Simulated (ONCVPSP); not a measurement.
# Pseudopotential generation for Au: ONCV, PBE

Aim: build the potential from the settings below, then test how well it stands in for the atom: other configurations, scattering, ghost states and the plane-wave cutoff that it needs.

Program: ONCVPSP 4.0.1.1 (patched build). Reference atom: PBE, scalar-relativistic, spherical and spin-unpolarised. All values are calculated.

## Step 1: Settings

The settings as typed:

| Property | Result |
| --- | --- |
| element | gold (Au, Z = 79) |
| type | optimised norm-conserving Vanderbilt (ONCV) |
| frozen core | [Kr] 4d10 |
| valence charge | 33 |
| reference configuration | 4f14 5s2 5p6 5d10 6s0.5 6p0.5 |
| partial waves | 5s+6s: rc 1.70 bohr, ncon 4, nbas 8, qcut 8.3 1/bohr, 3 projectors, debl 3.8 Ha; 5p+6p: rc 1.45 bohr, ncon 5, nbas 8, qcut 10.9 1/bohr, 2 projectors; 5d: rc 1.65 bohr, ncon 4, nbas 8, qcut 7.4 1/bohr, 2 projectors, debl 4 Ha; 4f: rc 0.80 bohr, ncon 3, nbas 7, qcut 24.7 1/bohr, 2 projectors, debl 1.7 Ha |
| local potential | polynomial inside 0.60 bohr (lpopt 5, dvloc0 6 Ha) |
| core correction | not asked for |

## Step 2: Generating the potential

Contents of Au.dat:

```
# ATOM AND REFERENCE CONFIGURATION
# atsym  z   nc   nv     iexc    psfile
  Au 79.00    9    6        4      upf
#
#   n    l    f
    1    0    2.00
    2    0    2.00
    2    1    6.00
    3    0    2.00
    3    1    6.00
    3    2   10.00
    4    0    2.00
    4    1    6.00
    4    2   10.00
    4    3   14.00
    5    0    2.00
    5    1    6.00
    5    2   10.00
    6    0    0.50
    6    1    0.50
#
# PSEUDOPOTENTIAL AND OPTIMIZATION
# lmax
    3
#
#   l,   rc,      ep,       ncon, nbas, qcut
    0    1.70    0.00    4    8    8.30
    1    1.45    0.00    5    8   10.90
    2    1.65    0.00    4    8    7.40
    3    0.80    0.00    3    7   24.70
#
# LOCAL POTENTIAL
# lloc, lpopt,  rc(5),   dvloc0
    4    5    0.60    6.00
#
# VANDERBILT-KLEINMAN-BYLANDER PROJECTORs
# l, nproj, debl
    0    3    3.80
    1    2    0.70
    2    2    4.00
    3    2    1.70
#
# MODEL CORE CHARGE
# icmod, fcfact, rcfact
    0    0.00    0.00
#
# LOG DERIVATIVE ANALYSIS
# epsh1, epsh2, depsh
   -6.00    5.00    0.04
#
# OUTPUT GRID
# rlmax, drl
    6.00    0.01
#
# TEST CONFIGURATIONS
# ncnf
    4
# nvcnf
#   n    l    f
    6
    4    3   14.00
    5    0    2.00
    5    1    6.00
    5    2   10.00
    6    0    1.00
    6    1    0.00
#
    6
    4    3   14.00
    5    0    2.00
    5    1    6.00
    5    2   10.00
    6    0    0.00
    6    1    0.00
#
    6
    4    3   14.00
    5    0    2.00
    5    1    6.00
    5    2    9.00
    6    0    0.00
    6    1    0.00
#
    6
    4    3   14.00
    5    0    2.00
    5    1    6.00
    5    2    7.00
    6    0    0.00
    6    1    0.00
#
```

Started as:

```console
$ oncvpsp.x < Au.dat > Au.out
```

The output, Au.out (without the consistency checks and plot data):

```text
ONCVPSP  (Optimized Norm-Conservinng Vanderbilt PSeudopotential)
scalar-relativistic version 4.0.1.1, modified

#   n    l    f        energy (Ha)
    1    0    2.00    -2.9689689E+03
    2    0    2.00    -5.2386446E+02
    2    1    6.00    -4.5280984E+02
    3    0    2.00    -1.2367732E+02
    3    1    6.00    -1.0307218E+02
    3    2   10.00    -8.1085620E+01
    4    0    2.00    -2.6877573E+01
    4    1    6.00    -2.0122665E+01
    4    2   10.00    -1.2019044E+01
    4    3   14.00    -3.0237267E+00
    5    0    2.00    -4.0256719E+00
    5    1    6.00    -2.2407093E+00
    5    2   10.00    -2.9485911E-01
    6    0    0.50    -2.4356048E-01
    6    1    0.50    -5.0352907E-02

Reference configufation results
  iterations    29
  all-electron total energy (Ha)   -1.90117767D+04

Begin loop to  construct optimized pseudo wave functions
and semi-local pseudopoentials for all angular momenta

   Wellstate for l =  0  n =  8
     eigenvalue =   3.5564
     asymptotic potential =   4.0564
     half-point radius =  3.2735

Calculating optimized projector #   1

 for l=   0

    Fraction of norm inside rc  0.983612
    Optimizing pswf for qcut=   8.29 a_B^-1,  ecut=  34.37 Ha
    Residual kinetic energy error=  1.83D-07 Ha

    Energy error per electron        Cutoff
         Ha          eV             Ha
         0.01000     0.27211       16.04
         0.00100     0.02721       21.97
         0.00010     0.00272       26.10
         0.00001     0.00027       29.36

Calculating optimized projector #   2

 for l=   0

    Fraction of norm inside rc  0.108478
    Optimizing pswf for qcut=   8.29 a_B^-1,  ecut=  34.37 Ha
    Residual kinetic energy error=  7.02D-07 Ha

    Energy error per electron        Cutoff
         Ha          eV             Ha
         0.01000     0.27211       13.45
         0.00100     0.02721       21.46
         0.00010     0.00272       26.44
         0.00001     0.00027       30.29

Calculating optimized projector #   3

 for l=   0

    Fraction of norm inside rc  0.103862
    Optimizing pswf for qcut=   8.29 a_B^-1,  ecut=  34.37 Ha
    Residual kinetic energy error=  9.28D-06 Ha

    Energy error per electron        Cutoff
         Ha          eV             Ha
         0.01000     0.27211       19.34
         0.00100     0.02721       25.92
         0.00010     0.00272       30.42
         0.00001     0.00027       34.85

Calculating optimized projector #   1

 for l=   1

    Fraction of norm inside rc  0.857247
    Optimizing pswf for qcut=  10.89 a_B^-1,  ecut=  59.33 Ha
    Residual kinetic energy error=  2.72D-06 Ha

    Energy error per electron        Cutoff
         Ha          eV             Ha
         0.01000     0.27211       34.44
         0.00100     0.02721       43.57
         0.00010     0.00272       50.36
         0.00001     0.00027       56.27

Calculating optimized projector #   2

 for l=   1

    Fraction of norm inside rc  0.014844
    Optimizing pswf for qcut=  10.89 a_B^-1,  ecut=  59.33 Ha
    Residual kinetic energy error=  1.70D-07 Ha

    Energy error per electron        Cutoff
         Ha          eV             Ha
         0.01000     0.27211        8.76
         0.00100     0.02721       31.23
         0.00010     0.00272       41.78
         0.00001     0.00027       49.41

   Wellstate for l =  2  n =  7
     eigenvalue =   3.7051
     asymptotic potential =   4.2051
     half-point radius =  2.9229

Calculating optimized projector #   1

 for l=   2

    Fraction of norm inside rc  0.612822
    Optimizing pswf for qcut=   7.40 a_B^-1,  ecut=  27.39 Ha
    Residual kinetic energy error=  9.01D-06 Ha

    Energy error per electron        Cutoff
         Ha          eV             Ha
         0.01000     0.27211       16.01
         0.00100     0.02721       20.47
         0.00010     0.00272       24.10
         0.00001     0.00027       27.45

Calculating optimized projector #   2

 for l=   2

    Fraction of norm inside rc  0.116565
    Optimizing pswf for qcut=   7.40 a_B^-1,  ecut=  27.39 Ha
    Residual kinetic energy error=  3.37D-05 Ha

    Energy error per electron        Cutoff
         Ha          eV             Ha
         0.01000     0.27211       17.87
         0.00100     0.02721       22.51
         0.00010     0.00272       26.01
         0.00001     0.00027       33.45

WARNING wellstate: negative energy specified for n= 5 l=  3
WARNING scattering state with energy  0.25000000
WARNING will be used for the first projector

   Wellstate for l =  3  n =  5
     eigenvalue =   0.2500
     asymptotic potential =   0.7500
     half-point radius = 11.5619

Calculating optimized projector #   1

 for l=   3

    Fraction of norm inside rc  0.900070
    Optimizing pswf for qcut=  24.67 a_B^-1,  ecut= 304.42 Ha
    Residual kinetic energy error=  2.55D-07 Ha

    Energy error per electron        Cutoff
         Ha          eV             Ha
         0.01000     0.27211      212.77
         0.00100     0.02721      240.32
         0.00010     0.00272      262.71
         0.00001     0.00027      279.69

Calculating optimized projector #   2

 for l=   3

    Fraction of norm inside rc  0.000063
    Optimizing pswf for qcut=  24.67 a_B^-1,  ecut= 304.42 Ha
    Residual kinetic energy error=  9.25D-11 Ha

    Energy error per electron        Cutoff
         Ha          eV             Ha
         0.01000     0.27211        1.01
         0.00100     0.02721       85.55
         0.00010     0.00272      145.84
         0.00001     0.00027      188.88

Construct Vanderbilt / Kleinmman-Bylander projectors

B matrix Hermiticity error, ll=   0
   1   2    6.6420E-04
   1   3    1.3524E-03
   2   3   -2.6487E-04

  Orthonormal projector coefficients  4.3762E+01  6.1448E+00  1.0667E+00

B matrix Hermiticity error, ll=   1
   1   2    1.8025E-04

  Orthonormal projector coefficients  2.8024E+01  2.2938E+00

B matrix Hermiticity error, ll=   2
   1   2   -5.4688E-04

  Orthonormal projector coefficients  1.7452E+01  1.3038E+00

B matrix Hermiticity error, ll=   3
   1   2    4.7844E-05

  Orthonormal projector coefficients -3.6507E+01 -1.0582E+01

Pseudoatom total energy -566.317869

Diagnostic tests using Vanderbilt-Kleinman-Bylander pseudopotentials
  1 or more projectors used as specified by nproj input data

   l    rcore       rmatch      e in        delta e   norm test  slope test

   0   1.7026392   1.7543350  -4.0256719   0.0000058   1.0003156   1.0002871
   0   1.7026392   1.7543350  -0.2435605   0.0000032   1.0000419   1.0000304
   0   1.7026392   1.7543350   3.5564395   0.0000333   1.0004256   1.0004256

   1   1.4573878   1.5016372  -2.2407093   0.0000307   1.0002618   1.0002895
   1   1.4573878   1.5016372  -0.0503529   0.0000036   1.0001272   1.0000855

   2   1.6524667   1.7026392  -0.2948591  -0.0000016   1.0000838   1.0000955
   2   1.6524667   1.7026392   3.7051409   0.0001151   1.0004320   1.0004320

   3   0.8012666   0.8255948  -3.0237267  -0.0000963   1.0006998   1.0007464
   3   0.8012666   0.8255948   0.2500000   0.0000077   1.0011222   1.0011222

 Testing for bound ghosts
   n   l    E NL Schr. Eq   E Basis Diag.   E Cutoff

       0                      -17.803748    121.44  WARNING - GHOST(-)
   1   0       -4.025666       -4.025656    121.44
   2   0       -0.243557       -0.213627    121.44

       1                       -4.507985    143.01  WARNING - GHOST(-)
   2   1       -2.240679       -2.240662    143.01
   3   1       -0.050349        0.180315    143.01

   3   2       -0.294861       -0.291945    126.12

   4   3       -3.023823       -3.023497    462.83

 Testing for highly-localized positive-energy ghosts
       l    <radius>/rc     E Basis Diag.   E Cutoff

       2        0.739411       10.271296    126.12  WARNING - GHOST(+)

Test configuration 0

   n   l     f        eae           eps        diff
   1   0  2.0000-2968.96885409
   2   0  2.0000 -523.86445984
   2   1  6.0000 -452.80984024
   3   0  2.0000 -123.67731741
   3   1  6.0000 -103.07218478
   3   2 10.0000  -81.08561964
   4   0  2.0000  -26.87757288
   4   1  6.0000  -20.12266466
   4   2 10.0000  -12.01904396
   4   3 14.0000   -3.02372674   -3.02382304   -9.63D-05
   5   0  2.0000   -4.02567190   -4.02566614    5.76D-06
   5   1  6.0000   -2.24070926   -2.24067857    3.07D-05
   5   2 10.0000   -0.29485911   -0.29486071   -1.60D-06
   6   0  0.5000   -0.24356048   -0.24355729    3.19D-06
   6   1  0.5000   -0.05035291   -0.05034929    3.62D-06

    Total energies and differences
      AE_ref= -1.90117767D+04  AE_tst= -1.90117767D+04  dif=  0.00D+00
      PS_ref= -5.66317869D+02  PS_tst= -5.66317869D+02  dif= -1.38D-11
      PSP excitation error=  1.38D-11

Test configuration 1

   n   l     f        eae           eps        diff
   1   0  2.0000-2968.92589778
   2   0  2.0000 -523.82239757
   2   1  6.0000 -452.76777819
   3   0  2.0000 -123.63495332
   3   1  6.0000 -103.02982059
   3   2 10.0000  -81.04334170
   4   0  2.0000  -26.83501075
   4   1  6.0000  -20.08010982
   4   2 10.0000  -11.97652401
   4   3 14.0000   -2.98117312   -2.97916749    2.01D-03
   5   0  2.0000   -3.98249004   -3.98190597    5.84D-04
   5   1  6.0000   -2.19696170   -2.19687061    9.11D-05
   5   2 10.0000   -0.25273410   -0.25276400   -2.99D-05
   6   0  1.0000   -0.21176012   -0.21170261    5.75D-05

    Total energies and differences
      AE_ref= -1.90117767D+04  AE_tst= -1.90118705D+04  dif= -9.38D-02
      PS_ref= -5.66317869D+02  PS_tst= -5.66411705D+02  dif= -9.38D-02
      PSP excitation error=  2.14D-05

Test configuration 2

   n   l     f        eae           eps        diff
   1   0  2.0000-2969.23845579
   2   0  2.0000 -524.13205489
   2   1  6.0000 -453.07748944
   3   0  2.0000 -123.94533868
   3   1  6.0000 -103.34021348
   3   2 10.0000  -81.35347159
   4   0  2.0000  -27.14592613
   4   1  6.0000  -20.39101133
   4   2 10.0000  -12.28732625
   4   3 14.0000   -3.29206627   -3.29489962   -2.83D-03
   5   0  2.0000   -4.29519845   -4.29598141   -7.83D-04
   5   1  6.0000   -2.51159431   -2.51165754   -6.32D-05
   5   2 10.0000   -0.56330305   -0.56328117    2.19D-05

    Total energies and differences
      AE_ref= -1.90117767D+04  AE_tst= -1.90115247D+04  dif=  2.52D-01
      PS_ref= -5.66317869D+02  PS_tst= -5.66065794D+02  dif=  2.52D-01
      PSP excitation error= -1.21D-04

Test configuration 3

psatom: WARNING lschvkbb convergence error n,l,iter=   3   1   4
ea(ii),et,emin,emax -5.473294E-02 -6.020624E-02 -6.020624E-02 -6.020624E-02
run_config: WARNING for fully non-local PS atom, stg. 1
 WARNING no output for configuration 4

Test configuration 4

psatom: WARNING lschvkbb convergence error n,l,iter=   3   1   3
ea(ii),et,emin,emax -5.034929E-02 -5.538422E-02 -5.538422E-02 -5.538422E-02
run_config: WARNING for fully non-local PS atom, stg. 1
 WARNING no output for configuration 5
```

It took 5 s on 1 thread of Neoverse-V2, shared host.

The projector energies used in the f channel were -3.024, 0.250 Ha; the program set a typed value aside.

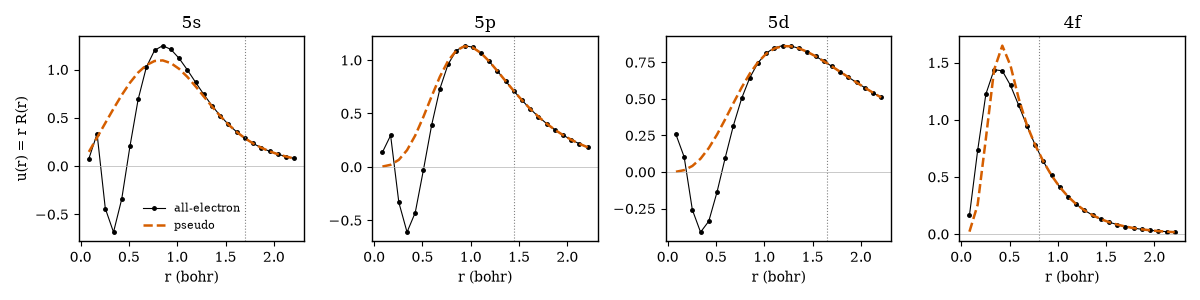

Bound waves of the atom and their pseudo partners (5s, 5p, 5d, 4f), with the matching radii dotted. The curves join 26 sampled radii, too few to resolve the innermost nodes.

## Step 3: Transferability, from the output's test configurations

2 tests gave no usable energy difference (4f14 5s2 5p6 5d9 6s0 6p0; 4f14 5s2 5p6 5d7 6s0 6p0).

The tests as a table, with energies relative to 4f14 5s2 5p6 5d10 6s0.5 6p0.5.

| valence configuration | charge | ΔE all-electron (eV) | error AE − PS (meV) |
| --- | --- | --- | --- |
| 4f14 5s2 5p6 5d10 6s1 6p0 | 0 | -2.553 | +0.6 |
| 4f14 5s2 5p6 5d10 6s0 6p0 | +1 | 6.856 | -3.3 |

## Step 4: Does it scatter like the atom?

Taken from the files of the generation run. The phase is arctan(r·R′/R) of the radial function R, unwrapped, with energies in Ha. A pole is an energy at which the radial function vanishes at the test radius. The pseudo phase is shifted by a multiple of π to meet the all-electron one at the reference energy. Levels narrower than the energy grid can be missing from the poles. The last column is the largest difference on the grid between −0.5 and +0.5 Ha.

| channel | radius (bohr) | reference (Ha) | poles AE | poles PS | window around the reference with phases within 0.05 rad (Ha) | largest difference near zero (rad) |
| --- | --- | --- | --- | --- | --- | --- |
| s | 1.72 | -0.24 | -3.84 | -3.84 | the whole range | 0.000 |
| p | 1.47 | -0.05 | -1.07 | -4.49, -1.07 | above -4.5 | 0.000 |
| d | 1.67 | -0.29 | 1.08 | 1.08 | the whole range | 0.000 |
| f | 0.81 | -3.02 | -1.29 | -1.29 | the whole range | 0.000 |

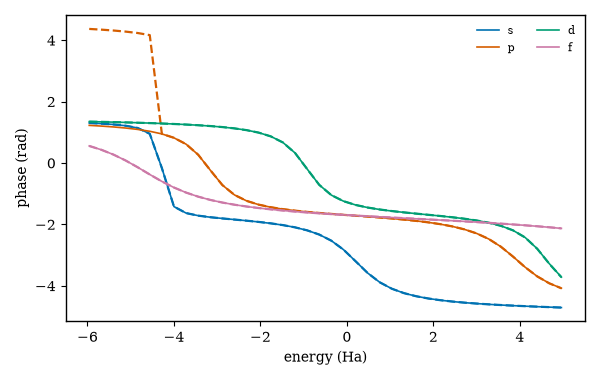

All-electron (solid) and pseudo (dashed) phases against energy.

## Step 5: Plane-wave cutoff and ghosts

Read off the output, the cutoffs (Ha) at which the residual kinetic energy of the hardest occupied pseudo-wave falls to 1 and 0.1 mHa per electron: 240 Ha and 263 Ha.

The program's own ghost test: GHOST(-) flagged for s at -484.5 eV, p at -122.7 eV; GHOST(+) flagged for d at 279.5 eV.

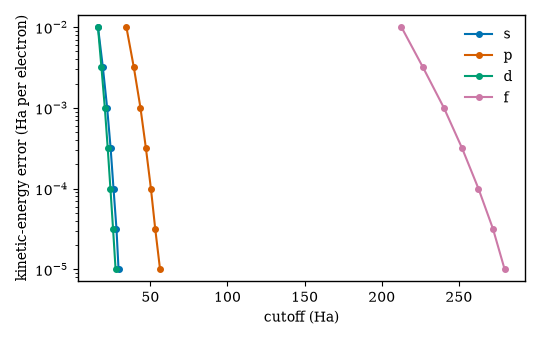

Convergence profile of the first projector's wave in each channel.

## Step 6: Results

| quantity | value |
| --- | --- |
| cutoffs for 1 and 0.1 mHa per electron, occupied waves | 240 Ha and 263 Ha |
| bound ghosts | s at -484.46 eV, p at -122.67 eV |
| GHOST(+) flags | d at 279 eV |
| largest test error (AE − PS) | -3.3 meV, for 4f14 5s2 5p6 5d10 6s0 6p0 (2 tests unsolved) |
| largest phase difference near zero energy, channels read | 0.000 rad |
| projector energies reset by the program | f: -3.024, 0.250 Ha |

What this shows: It has a bound ghost (s, p), a state that the atom doesn't have, and that rules the file out. The worst unpolarised test, 4f14 5s2 5p6 5d10 6s0 6p0, is off by 3.3 meV on 6.9 eV; by total energies transferability rates as very good where solved. Atomic tests can pass in spite of a ghost, since they solve only for the levels asked. Of the tests 2 gave no usable energy difference, which is a warning in itself. The potential is very hard: the looser tolerance needs 240 Ha. At the looser tolerance the 4f wave is the slowest; 5p needs 44 Ha. Near zero energy the phases of the channels with partial waves agree within 0.001 rad. The pseudo curves have a pole with no partner nearby in the atom's: p at -4.49 Ha. The program also flags highly localised states, GHOST(+) (d). These are tests on the free atom; a crystal test is still owed.
